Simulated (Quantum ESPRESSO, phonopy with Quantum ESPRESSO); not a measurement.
# SiC (F-43m): phonons against volume, part 6 of 8

Which modes of SiC drive its thermal expansion?

Quantum ESPRESSO 7.5; DFT PBE, scalar-relativistic, plane waves, GBRV ultrasoft pseudopotentials.

So far. Step 5 (Zone-centre response): The Born charges sum to zero within 0.0021 e; the rest is removed before use. Acoustic frequencies in this log differ from zero by the error of the sum rule, which ph.x does not impose. Step 6 (A displaced supercell): At this level the gap is 1.52 eV on the k-mesh of the self-consistent run, which can miss the band edges.

### Step 8. Phonons, V/V0 1

This step: DFT PBE, scalar-relativistic, plane waves, GBRV ultrasoft pseudopotentials (phonopy with Quantum ESPRESSO 4.10.0 / 7.5).

It took 19 min on 4 threads of Arm Neoverse V1, shared host; 74 min of CPU time.

This step gave:

```
point group                              : -43m
highest frequency                        : 946.5 cm⁻¹
Debye temperature from the second moment : 1157 K
lowest frequency on the path             : 0 cm⁻¹
zero-point energy                        : 0.2164 eV/cell
Γ frequencies                            : 0, 0, 0, 776.6, 776.6, 776.6 cm⁻¹ (negative: imaginary)
```

Phonopy, LO-TO term from ph.x's tensors. The phonon branches at the labelled points (cm⁻¹):

| point | branch 1 | branch 2 | branch 3 | branch 4 | branch 5 | branch 6 |
| --- | --- | --- | --- | --- | --- | --- |
| Γ | 0 | 0 | 0 | 777 | 777 | 946 |
| X | 365 | 365 | 613 | 747 | 747 | 828 |
| U | 349 | 436 | 556 | 740 | 741 | 835 |
| jump to K | 349 | 436 | 556 | 740 | 741 | 835 |
| Γ | 0 | 0 | 0 | 777 | 777 | 946 |
| L | 266 | 266 | 595 | 748 | 748 | 824 |
| W | 389 | 433 | 540 | 732 | 752 | 831 |
| X | 365 | 365 | 613 | 747 | 747 | 828 |

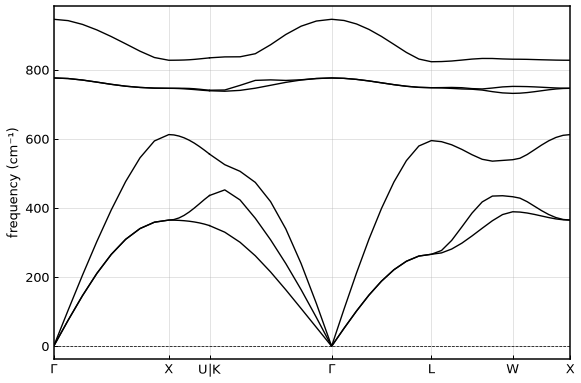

Phonon branches along the path.

Harmonic. Thermo, by row:

| T (K) | F_vib (meV/atom) | S (J/mol-atom/K) | C_V (J/mol-atom/K) |
| --- | --- | --- | --- |
| 0 | 108.2 | 0 | 0 |
| 50 | 108.2 | 0.085 | 0.293 |
| 100 | 108 | 0.817 | 2.353 |
| 150 | 107.2 | 2.33 | 5.372 |
| 200 | 105.5 | 4.305 | 8.487 |
| 250 | 102.7 | 6.513 | 11.35 |
| 300 | 98.73 | 8.803 | 13.77 |
| 350 | 93.58 | 11.08 | 15.73 |
| 400 | 87.26 | 13.29 | 17.3 |
| 450 | 79.83 | 15.4 | 18.53 |
| 500 | 71.32 | 17.4 | 19.52 |
| 550 | 61.81 | 19.3 | 20.31 |
| 600 | 51.34 | 21.1 | 20.94 |
| 650 | 39.96 | 22.79 | 21.46 |
| 700 | 27.73 | 24.4 | 21.89 |
| 750 | 14.69 | 25.92 | 22.25 |
| 800 | 0.87 | 27.37 | 22.55 |
| 850 | -13.67 | 28.74 | 22.8 |
| 900 | -28.91 | 30.05 | 23.02 |
| 950 | -44.81 | 31.3 | 23.2 |
| 1000 | -61.34 | 32.5 | 23.36 |

The modes has structure finer than the step of the table below, so its rows give means over 100 cm⁻¹, whole bins alone (the curve runs from -10 to 983 cm⁻¹). Peaks (cm⁻¹: height): C 745.5: 0.0547, 832.9: 0.0285; Si 358.4: 0.0107, 539.5: 0.0121, 751.8: 0.0129, 839.2: 0.00226.

Phonopy on the run's constants, 21x21x21 mesh, Gaussian sigma 7.1 cm⁻¹. Modes against wavenumber; means over each step; values in 1/cm⁻¹/cell:

| wavenumber (cm⁻¹) | C | Si |
| --- | --- | --- |
| 100 | 1.7e-4 | 4.1e-4 |
| 200 | 7.9e-4 | 0.00212 |
| 300 | 0.00215 | 0.00778 |
| 400 | 0.00128 | 0.00706 |
| 500 | 6.2e-4 | 0.00500 |
| 600 | 1.1e-4 | 0.00247 |
| 700 | 0.00764 | 0.00147 |
| 800 | 0.0145 | 0.00291 |
| 900 | 0.00275 | 7.5e-4 |

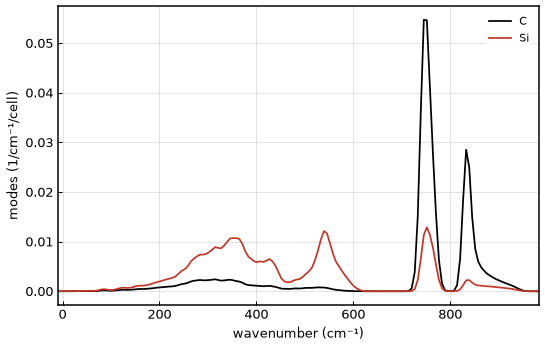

Modes against wavenumber.

No LO-TO term. The modes at Γ (shares of kinetic energy by element, %):

| mode | frequency (cm⁻¹) | symmetry | Si % | C % |
| --- | --- | --- | --- | --- |
| 1 | 0.0 | T2 | 70 | 30 |
| 2 | 0.0 | T2 | 70 | 30 |
| 3 | 0.0 | T2 | 70 | 30 |
| 4 | 776.6 | T2 | 30 | 70 |
| 5 | 776.6 | T2 | 30 | 70 |
| 6 | 776.6 | T2 | 30 | 70 |

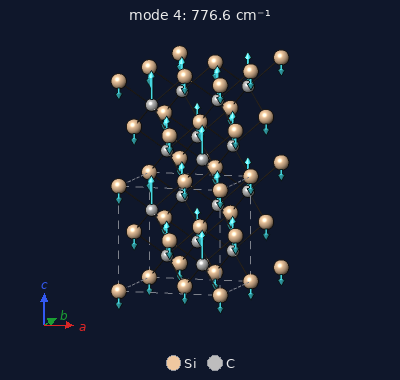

Displacement patterns of mode 4 at Γ; arrows are exaggerated. Bonds to atoms that aren't drawn are left out. 1×2×2 conventional cells are drawn. Some periodic images of atoms are drawn too.

No mode is imaginary beyond numerical noise along the path.

The time given is that of the 2 pw.x runs on displaced cells behind this step.

The supercell is 7.6 Å across at its narrowest and was not tested against a larger one: only its own wavevectors are exact, and acoustic branches between them, with the entropy at low temperature, can be off.

### Step 9. Self-consistent run, V/V0 1.015

A tight ground state at this cell gives the energy of this member; its pressure is the stress at this cutoff, which can carry an offset from the finite basis.

This step: DFT PBE, scalar-relativistic, plane waves, GBRV ultrasoft pseudopotentials (Quantum ESPRESSO 7.5).

System of this step: SiC. It takes space group F-43m (No. 216, cubic). The conventional cell has a = 4.400 Å, b = 4.400 Å, c = 4.400 Å, α = 90.00°, β = 90.00°, γ = 90.00°. Nearest to Si lie 4 C at 1.91 Å. Nearest to C lie 4 Si at 1.91 Å. Farther neighbours are not listed.

scf.in

```
&control
   calculation = 'scf'
   prefix = 'x'
   outdir = './tmp'
   pseudo_dir = './pseudo'
   tprnfor = .true.
   tstress = .true.
/
&system
   ibrav = 0
   nat = 2
   ntyp = 2
   ecutwfc = 45.0
   ecutrho = 270.0
   occupations = 'fixed'
   nbnd = 6
/
&electrons
   conv_thr = 1.0d-12
   mixing_beta = 0.7
   electron_maxstep = 100
/
ATOMIC_SPECIES
 Si     28.0850  Si.upf
 C      12.0110  C.upf
CELL_PARAMETERS angstrom
     0.000000000    2.199929978    2.199929978
     2.199929978    0.000000000    2.199929978
     2.199929978    2.199929978    0.000000000
ATOMIC_POSITIONS crystal
 Si     0.000000000   0.000000000   0.000000000
 C      0.250000000   0.250000000   0.250000000
K_POINTS automatic
 12 12 12 0 0 0
```

Started as:

```
OMP_NUM_THREADS=1 mpirun -n 4 pw.x -nk 4 -in scf.in > scf.out
```

Output:

```text
[banner, memory and clock lines left out]
Program PWSCF v.7.5

     Message from routine setup:
     using ibrav=0 with symmetry is DISCOURAGED, use correct ibrav instead

     G-vector sticks info

     bravais-lattice index     =            0
     lattice parameter (alat)  =       5.8793  a.u.
     unit-cell volume          =     143.6988 (a.u.)^3
     number of atoms/cell      =            2
     number of atomic types    =            2
     number of electrons       =         8.00
[...]
atom    2 type  2   force =    -0.00000000   -0.00000000    0.00000000

     Total force =     0.000000     Total SCF correction =     0.000000

     Computing stress (Cartesian axis) and pressure

          total   stress  (Ry/bohr**3)                   (kbar)     P=      -30.70
[...]
0.00000000  -0.00020869  -0.00000000            0.00      -30.70       -0.00
   0.00000000  -0.00000000  -0.00020869            0.00       -0.00      -30.70

     XML data file, charge density, pseudopotentials, collected wavefunctions
[key lines of the parts left out:]
!    total energy              =     -21.11726004 Ry
convergence has been achieved in  13 iterations
```

Run time: 3.1 s. Hardware: 4 MPI ranks.

At this level the gap is 1.39 eV on the k-mesh of the self-consistent run, which can miss the band edges.

### Step 10. Zone-centre response

In a polar crystal the Born charges and ε∞ give the long-range dipole term that a finite supercell misses. They are those of this k-mesh and were not tested on a denser one; where the gap is small they converge slowly, and the LO modes with them.

ph.in

```
phonons
&inputph
   prefix = 'x'
   outdir = './tmp'
   fildyn = 'x.dyn'
   tr2_ph = 1.0d-18
   epsil = .true.
/
0.000000000 0.000000000 0.000000000
```

scf.in is that of step 9.

Started as:

```
OMP_NUM_THREADS=1 mpirun -n 4 ph.x -nk 4 -in ph.in > ph.out
```

Output:

```text
[banner, memory and clock lines left out]
Program PHONON v.7.5

     ./tmp/x.save/

     IMPORTANT: XC functional enforced from input :
     Exchange-correlation= PBE
                           (   1   4   3   4   0   0   0)
     Any further DFT definition will be discarded
     Please, verify this is what you really want

     G-vector sticks info

     Reading collected, re-writing distributed wavefunctions in ./tmp/

     Number and degeneracy of irreps per q-point
       N         xq(1)         xq(2)         xq(3)   N irreps
[...]
freq (    1) =       0.092577 [THz] =       3.088034 [cm-1]
     freq (    2) =       0.092577 [THz] =       3.088034 [cm-1]
     freq (    3) =       0.092577 [THz] =       3.088034 [cm-1]
     freq (    4) =      22.887800 [THz] =     763.454825 [cm-1]
     freq (    5) =      22.887800 [THz] =     763.454825 [cm-1]
     freq (    6) =      22.887800 [THz] =     763.454825 [cm-1]
 **************************************************************************

     Mode symmetry, T_d (-43m)  point group:

     freq (   1-   3) =          3.1  [cm-1]   --> T_2  G_15 P_4   I+R
     freq (   4-   6) =        763.5  [cm-1]   --> T_2  G_15 P_4   I+R
```

Wall time 27 s (4 MPI ranks).

ε∞:

```
7.03 0.00 0.00
0.00 7.03 0.00
0.00 0.00 7.03
```

The Born charges sum to zero within 0.0021 e; the rest is removed before use. Acoustic frequencies in this log differ from zero by the error of the sum rule, which ph.x does not impose.

### Step 11. Forces on a displaced cell

One atom (for the harmonic constants) or a pair of atoms (for the cubic ones) is moved by a few hundredths of an ångström; the forces on all atoms give a column of force constants. The threshold is tight because the forces are small.

System of this step: SiC. The cell holds 54 atoms: 27 Si and 27 C. Its edges and angles: a = 9.334 Å, b = 9.334 Å, c = 9.334 Å, α = 60.0°, β = 60.0°, γ = 60.0°. It derives from SiC, repeated 3×3×3.

disp-00001.in

```
&control
   calculation = 'scf'
   prefix = 'x'
   outdir = './tmp'
   pseudo_dir = './pseudo'
   tprnfor = .true.
   disk_io = 'none'
/
&system
   ibrav = 0
   nat = 54
   ntyp = 2
   ecutwfc = 45.0
   ecutrho = 270.0
   occupations = 'fixed'
   nbnd = 110
/
&electrons
   conv_thr = 1.0d-11
   mixing_beta = 0.7
   electron_maxstep = 100
/
ATOMIC_SPECIES
 Si     28.0850  Si.upf
 C      12.0110  C.upf
CELL_PARAMETERS angstrom
     0.000000000    6.599789934    6.599789934
     6.599789934    0.000000000    6.599789934
     6.599789934    6.599789934    0.000000000
ATOMIC_POSITIONS crystal
 Si     0.002142816   0.000000000   0.000000000
 Si     0.333333333   0.000000000   0.000000000
 Si     0.666666667   0.000000000   0.000000000
 Si     0.000000000   0.333333333   0.000000000
 Si     0.333333333   0.333333333   0.000000000
 Si     0.666666667   0.333333333   0.000000000
 Si     0.000000000   0.666666667   0.000000000
 Si     0.333333333   0.666666667   0.000000000
 Si     0.666666667   0.666666667   0.000000000
 Si     0.000000000   0.000000000   0.333333333
 Si     0.333333333   0.000000000   0.333333333
 Si     0.666666667   0.000000000   0.333333333
 Si     0.000000000   0.333333333   0.333333333
 Si     0.333333333   0.333333333   0.333333333
 Si     0.666666667   0.333333333   0.333333333
 Si     0.000000000   0.666666667   0.333333333
 Si     0.333333333   0.666666667   0.333333333
 Si     0.666666667   0.666666667   0.333333333
 Si     0.000000000   0.000000000   0.666666667
 Si     0.333333333   0.000000000   0.666666667
 Si     0.666666667   0.000000000   0.666666667
 Si     0.000000000   0.333333333   0.666666667
 Si     0.333333333   0.333333333   0.666666667
 Si     0.666666667   0.333333333   0.666666667
 Si     0.000000000   0.666666667   0.666666667
 Si     0.333333333   0.666666667   0.666666667
 Si     0.666666667   0.666666667   0.666666667
 C      0.083333333   0.083333333   0.083333333
 C      0.416666667   0.083333333   0.083333333
 C      0.750000000   0.083333333   0.083333333
 C      0.083333333   0.416666667   0.083333333
 C      0.416666667   0.416666667   0.083333333
 C      0.750000000   0.416666667   0.083333333
 C      0.083333333   0.750000000   0.083333333
 C      0.416666667   0.750000000   0.083333333
 C      0.750000000   0.750000000   0.083333333
 C      0.083333333   0.083333333   0.416666667
 C      0.416666667   0.083333333   0.416666667
 C      0.750000000   0.083333333   0.416666667
 C      0.083333333   0.416666667   0.416666667
 C      0.416666667   0.416666667   0.416666667
 C      0.750000000   0.416666667   0.416666667
 C      0.083333333   0.750000000   0.416666667
 C      0.416666667   0.750000000   0.416666667
 C      0.750000000   0.750000000   0.416666667
 C      0.083333333   0.083333333   0.750000000
 C      0.416666667   0.083333333   0.750000000
 C      0.750000000   0.083333333   0.750000000
 C      0.083333333   0.416666667   0.750000000
 C      0.416666667   0.416666667   0.750000000
 C      0.750000000   0.416666667   0.750000000
 C      0.083333333   0.750000000   0.750000000
 C      0.416666667   0.750000000   0.750000000
 C      0.750000000   0.750000000   0.750000000
K_POINTS automatic
 3 3 3 0 0 0
```

Started as:

```
OMP_NUM_THREADS=1 mpirun -n 2 pw.x -nk 2 -in disp-00001.in > disp-00001.out
```

Output:

```text
[banner, memory and clock lines left out]
Program PWSCF v.7.5

     Message from routine setup:
     using ibrav=0 with symmetry is DISCOURAGED, use correct ibrav instead

     G-vector sticks info

     bravais-lattice index     =            0
     lattice parameter (alat)  =      17.6378  a.u.
     unit-cell volume          =    3879.8679 (a.u.)^3
     number of atoms/cell      =           54
     number of atomic types    =            2
     number of electrons       =       216.00
[...]
atom    1 type  1   force =    -0.00043193   -0.01319979   -0.01319979
     atom    2 type  1   force =    -0.00027946    0.00142714    0.00142714
     atom    3 type  1   force =     0.00028529    0.00139844    0.00139844
[...]
atom   53 type  2   force =     0.00012741    0.00000937    0.00000937
     atom   54 type  2   force =     0.00000066   -0.00003213   -0.00003213

     Total force =     0.021284     Total SCF correction =     0.000002
     Message from routine punch:
     Nothing written, as per user request (disk_io='none')
[key lines of the parts left out:]
!    total energy              =    -570.16490890 Ry
convergence has been achieved in  17 iterations
```

Wall time 20 min (2 MPI ranks).

### Step 12. Phonons, V/V0 1.015

This step: DFT PBE, scalar-relativistic, plane waves, GBRV ultrasoft pseudopotentials (phonopy with Quantum ESPRESSO 4.10.0 / 7.5).

Run time: 20 min. Hardware: 4 threads; 78 min of CPU time.

No mode is imaginary beyond numerical noise along the path. The highest zone-centre mode (no LO–TO term) moved by -1.7 % for a volume change of +1.5 %.

The time given is that of the 2 pw.x runs on displaced cells behind this step.

### Step 13. Self-consistent run, V/V0 0.985

A tight ground state at this cell gives the energy of this member; its pressure is the stress at this cutoff, which can carry an offset from the finite basis.

This step: DFT PBE, scalar-relativistic, plane waves, GBRV ultrasoft pseudopotentials (Quantum ESPRESSO 7.5).

System of this step: SiC. The structure is cubic, space group F-43m (No. 216). Conventional cell: a = 4.356 Å, b = 4.356 Å, c = 4.356 Å, α = 90.00°, β = 90.00°, γ = 90.00°. Nearest to Si lie 4 C at 1.89 Å. C has 4 Si at 1.89 Å nearest. Farther neighbours are not listed.

scf.in: that of step 10 with these lines changed.

```diff
@@ -26,5 +26,5 @@
 CELL_PARAMETERS angstrom
-     0.000000000    2.199929978    2.199929978
-     2.199929978    0.000000000    2.199929978
-     2.199929978    2.199929978    0.000000000
+     0.000000000    2.178038675    2.178038675
+     2.178038675    0.000000000    2.178038675
+     2.178038675    2.178038675    0.000000000
 ATOMIC_POSITIONS crystal
```

Started as:

```
OMP_NUM_THREADS=1 mpirun -n 4 pw.x -nk 4 -in scf.in > scf.out
```

Output:

```text
[banner, memory and clock lines left out]
Program PWSCF v.7.5

     Message from routine setup:
     using ibrav=0 with symmetry is DISCOURAGED, use correct ibrav instead

     G-vector sticks info

     bravais-lattice index     =            0
     lattice parameter (alat)  =       5.8208  a.u.
     unit-cell volume          =     139.4516 (a.u.)^3
     number of atoms/cell      =            2
     number of atomic types    =            2
     number of electrons       =         8.00
[...]
atom    2 type  2   force =     0.00000000   -0.00000000   -0.00000000

     Total force =     0.000000     Total SCF correction =     0.000000

     Computing stress (Cartesian axis) and pressure

          total   stress  (Ry/bohr**3)                   (kbar)     P=       33.17
[...]
0.00000000   0.00022549  -0.00000000            0.00       33.17       -0.00
   0.00000000  -0.00000000   0.00022549            0.00       -0.00       33.17

     XML data file, charge density, pseudopotentials, collected wavefunctions
[key lines of the parts left out:]
!    total energy              =     -21.11721638 Ry
convergence has been achieved in  13 iterations
```

Elapsed: 3 s, on 4 MPI ranks.

The run ends at a pressure of 3.32 GPa.

### Step 14. Zone-centre response

In a polar crystal the Born charges and ε∞ give the long-range dipole term that a finite supercell misses. They are those of this k-mesh and were not tested on a denser one; where the gap is small they converge slowly, and the LO modes with them.

ph.in is that of step 10.

scf.in is that of step 13.

Started as:

```
OMP_NUM_THREADS=1 mpirun -n 4 ph.x -nk 4 -in ph.in > ph.out
```

Output:

```text
[banner, memory and clock lines left out]
Program PHONON v.7.5

     ./tmp/x.save/

     IMPORTANT: XC functional enforced from input :
     Exchange-correlation= PBE
                           (   1   4   3   4   0   0   0)
     Any further DFT definition will be discarded
     Please, verify this is what you really want

     G-vector sticks info

     Reading collected, re-writing distributed wavefunctions in ./tmp/

     Number and degeneracy of irreps per q-point
       N         xq(1)         xq(2)         xq(3)   N irreps
[...]
freq (    1) =       0.065661 [THz] =       2.190228 [cm-1]
     freq (    2) =       0.065661 [THz] =       2.190228 [cm-1]
     freq (    3) =       0.065661 [THz] =       2.190228 [cm-1]
     freq (    4) =      23.675761 [THz] =     789.738395 [cm-1]
     freq (    5) =      23.675761 [THz] =     789.738395 [cm-1]
     freq (    6) =      23.675761 [THz] =     789.738395 [cm-1]
 **************************************************************************

     Mode symmetry, T_d (-43m)  point group:

     freq (   1-   3) =          2.2  [cm-1]   --> T_2  G_15 P_4   I+R
     freq (   4-   6) =        789.7  [cm-1]   --> T_2  G_15 P_4   I+R
```

The job ended after 25 s (4 MPI ranks; 1.7 min of CPU time).

ε∞:

```
6.95 0.00 0.00
0.00 6.95 0.00
0.00 0.00 6.95
```

The Born charges sum to zero within 0.0022 e; the rest is removed before use. Acoustic frequencies in this log differ from zero by the error of the sum rule, which ph.x does not impose.

### Step 15. A displaced supercell

One atom (for the harmonic constants) or a pair of atoms (for the cubic ones) is moved by a few hundredths of an ångström; the forces on all atoms give a column of force constants. The threshold is tight because the forces are small.

System of this step: SiC. The cell holds 54 atoms: 27 Si and 27 C. Its edges and angles: a = 9.241 Å, b = 9.241 Å, c = 9.241 Å, α = 60.0°, β = 60.0°, γ = 60.0°. It derives from SiC, repeated 3×3×3.

disp-00001.in: that of step 11 with these lines changed.

```diff
@@ -26,7 +26,7 @@
 CELL_PARAMETERS angstrom
-     0.000000000    6.599789934    6.599789934
-     6.599789934    0.000000000    6.599789934
-     6.599789934    6.599789934    0.000000000
+     0.000000000    6.534116025    6.534116025
+     6.534116025    0.000000000    6.534116025
+     6.534116025    6.534116025    0.000000000
 ATOMIC_POSITIONS crystal
- Si     0.002142816   0.000000000   0.000000000
+ Si     0.002164353   0.000000000   0.000000000
  Si     0.333333333   0.000000000   0.000000000
```

Started as:

```
OMP_NUM_THREADS=1 mpirun -n 2 pw.x -nk 2 -in disp-00001.in > disp-00001.out
```

Output:

```text
[banner, memory and clock lines left out]
Program PWSCF v.7.5

     Message from routine setup:
     using ibrav=0 with symmetry is DISCOURAGED, use correct ibrav instead

     G-vector sticks info

     bravais-lattice index     =            0
     lattice parameter (alat)  =      17.4623  a.u.
     unit-cell volume          =    3765.1920 (a.u.)^3
     number of atoms/cell      =           54
     number of atomic types    =            2
     number of electrons       =       216.00
[...]
atom    1 type  1   force =    -0.00047434   -0.01406688   -0.01406688
     atom    2 type  1   force =    -0.00028495    0.00148785    0.00148785
     atom    3 type  1   force =     0.00029125    0.00145771    0.00145771
[...]
atom   53 type  2   force =     0.00013365    0.00000966    0.00000966
     atom   54 type  2   force =     0.00000070   -0.00003285   -0.00003285

     Total force =     0.022778     Total SCF correction =     0.000002
     Message from routine punch:
     Nothing written, as per user request (disk_io='none')
[key lines of the parts left out:]
!    total energy              =    -570.16366388 Ry
convergence has been achieved in  15 iterations
```

Run time: 17 min. Hardware: 2 MPI ranks.

### Step 16. Phonons, V/V0 0.985

This step: DFT PBE, scalar-relativistic, plane waves, GBRV ultrasoft pseudopotentials (phonopy with Quantum ESPRESSO 4.10.0 / 7.5).

The job ended after 17 min (4 threads; 69 min of CPU time).

Phonopy, LO-TO term from ph.x's tensors. Phonon branches along the path, in cm⁻¹:

| point | branch 1 | branch 2 | branch 3 | branch 4 | branch 5 | branch 6 |
| --- | --- | --- | --- | --- | --- | --- |
| Γ | 0 | 0 | 0 | 790 | 790 | 962 |
| X | 367 | 367 | 620 | 763 | 763 | 842 |
| U | 350 | 440 | 564 | 756 | 756 | 850 |
| jump to K | 350 | 440 | 564 | 756 | 756 | 850 |
| Γ | 0 | 0 | 0 | 790 | 790 | 962 |
| L | 266 | 266 | 604 | 763 | 763 | 838 |
| W | 393 | 434 | 548 | 746 | 769 | 847 |
| X | 367 | 367 | 620 | 763 | 763 | 842 |

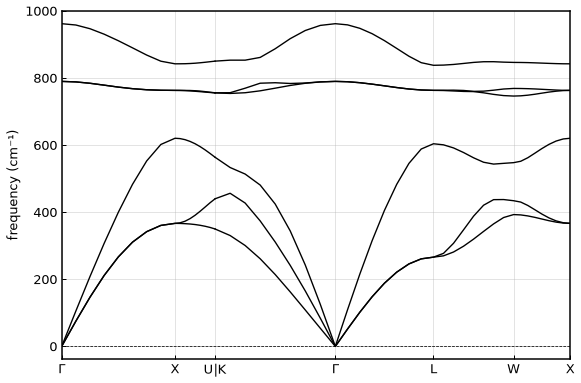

Phonon branches along the path.

No mode is imaginary beyond numerical noise along the path. The highest zone-centre mode (no LO–TO term) moved by +1.7 % for a volume change of -1.5 %.

The time given is that of the 2 pw.x runs on displaced cells behind this step.

(Continued in part 7 of 8.)

[Logs are printed without paths, hosts, clocks, repeated set-up lines and the standing remarks that a program may print on its own settings, such as how far it seeks lower states.]

[Hosts, paths, dates, database ids (printed as entryN), source tags and the programs' standing remarks are cut or masked in the printed files.]

[A step with changed settings may run another functional than the one named; its input shows which.]

[Of the runs on displaced cells, only some may be shown.]
